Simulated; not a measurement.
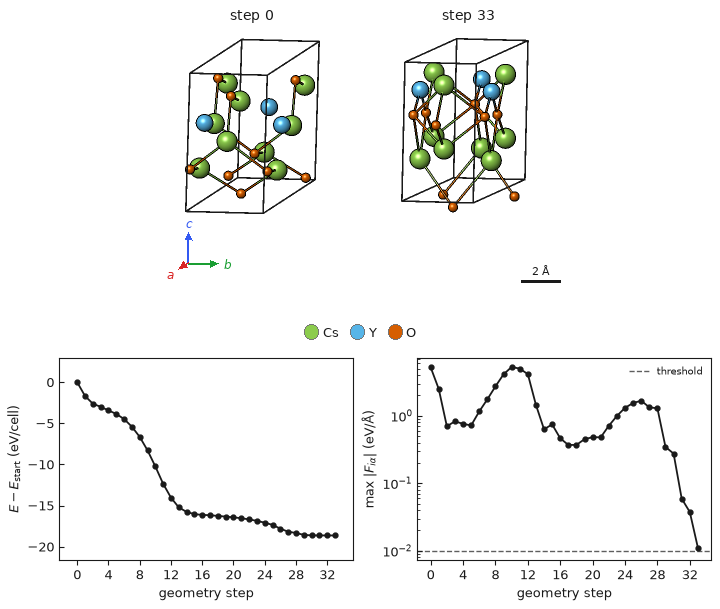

First and last geometry of a relaxation of crystalline Cs3YO3 (built on the In3AsSe3-8 type type), with the history of the run. The picture is a ball-and-stick view of the conventional cell (2 times the calculation's cell), seen slightly off an axis. Lengths and directions refer to the drawn axes.

These are results of DFT, PBEsol, plane waves, PAW, not measurements.

Input
```yaml
crystal:
  lattice:
    - [6.91054632, -2.05682382, 0.0]
    - [6.91054632, 2.05682382, 0.0]
    - [-1.10150074, 0.0, 7.12795606]
  atoms:
    - { symbol: Cs, position: [0.2462815, 0.2462815, 0.746516] }
    - { symbol: Cs, position: [0.509405, 0.509405, 0.488381] }
    - { symbol: Cs, position: [0.7412275, 0.7412275, 0.253186] }
    - { symbol: "Y", position: [0.318218, 0.318218, 0.43747] }
    - { symbol: O, position: [0.559721, 0.559721, 0.172654] }
    - { symbol: O, position: [0.817327, 0.817327, 0.941378] }
    - { symbol: O, position: [0.057816, 0.057816, 0.710415] }
kpoints:
  mp_grid: { grid: [6, 6, 4] }
hamiltonian:
  xc: pbesol
scf:
  occupations: { method: fermi_dirac, width: 0.03 }
relax:
  f_tol: 0.01
  cell: {}
  max_steps: 120
```

Run as
```bash
dft run input.yaml --threads 4 --pin off --max-ram 4608MiB --backend cpu --events-out ev --progress --plain --runs-dir out
```

> What do the curves and the structures tell?

The run was cut off at its time limit before the relaxation converged, so the last structure is only a point on the way. After 33 geometry steps the energy has fallen by 18.629 eV per cell of the calculation. Largest force component: 5.2 eV/Å at the start, 0.011 eV/Å at the end. Pressure: 4.57 GPa at the start and 0.02 GPa at the end. The largest move relative to the cell is that of O7, 2.92 Å along [−1 0 2]. Largest moves by element: O 2.92 Å, Cs 2.32 Å, Y 1.34 Å. The drawn cell changes as follows: a 13.821 → 13.802 Å (−0.1 %), b 4.114 → 3.791 Å (−7.8 %), c 7.213 → 7.249 Å (+0.5 %), β 98.8° → 94.3°; the volume changes by −6.7 %. Near-neighbour distances that change, for instance: Cs1–O5 6.432 → 2.748 Å, Y4–O7 4.358 → 2.124 Å, Cs2–Y4 2.612 → 4.704 Å, Y4–O5 4.091 → 2.072 Å. New bonds form, among them: Cs1–O5 (6.43 → 2.75 Å), Cs3–O7 (4.91 → 2.95 Å), Y4–O5 (4.09 → 2.07 Å), Y4–O6 (4.13 → 2.23 Å). Among the angles between lasting bonds that change: O5–Cs3–O6 108.8° → 148.1°, O6–Cs1–O6 104.7° → 74.2°, Cs1–O6–Cs1 104.7° → 74.2°. The space group stays Cm (No. 8).

Run time: the PBEsol relaxation behind this (7 atoms in its input) was stopped at its time limit after 5.7 min of wall time on 4 threads of Arm Neoverse V1, with a peak memory of 0.71 GiB. The host was shared with other jobs. The program was a development build.
